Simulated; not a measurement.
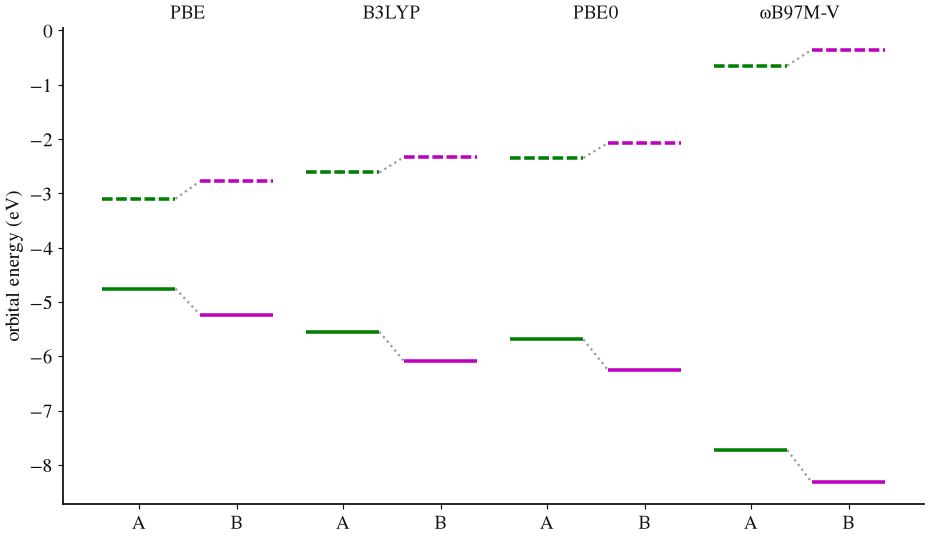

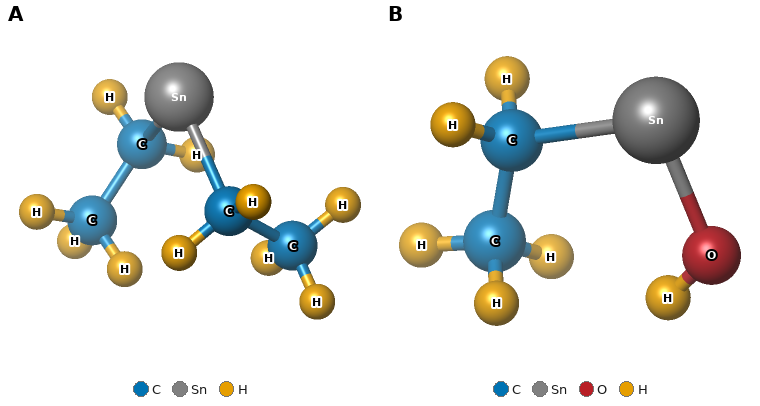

One change: A, C₄H₁₀Sn (SMILES C[CH2][Sn][CH2]C), becomes B, C₂H₆OSn (SMILES C[CH2][Sn][OH]). C₂H₅ on Sn is replaced by OH. HOMO (solid) and LUMO (dashed) computed in def2-TZVPP at PBE0-D4/def2-TZVP geometries, both minima by their frequencies, gas phase.

What does the change do to HOMO and LUMO?

PBE: the HOMO falls by 0.48 eV, the LUMO rises by 0.32 eV, and the separation goes from 1.65 to 2.46 eV. B3LYP: the HOMO falls by 0.54 eV, the LUMO rises by 0.28 eV, and the separation goes from 2.93 to 3.76 eV. PBE0: the HOMO falls by 0.56 eV, the LUMO rises by 0.27 eV, and the separation goes from 3.35 to 4.18 eV. ωB97M-V: the HOMO falls by 0.59 eV, the LUMO rises by 0.29 eV, and the separation goes from 7.08 to 7.97 eV.

Do the functionals agree on the effect?

They agree on the direction for both levels; the HOMO shift lies between −0.59 and −0.48 eV and the LUMO shift between 0.27 and 0.32 eV, while the separations themselves differ by up to 5.5 eV between functionals.

Caveats: core potentials past krypton; spin-orbit coupling is left out, and with Sn it can shift these values; one conformer of each flexible molecule.
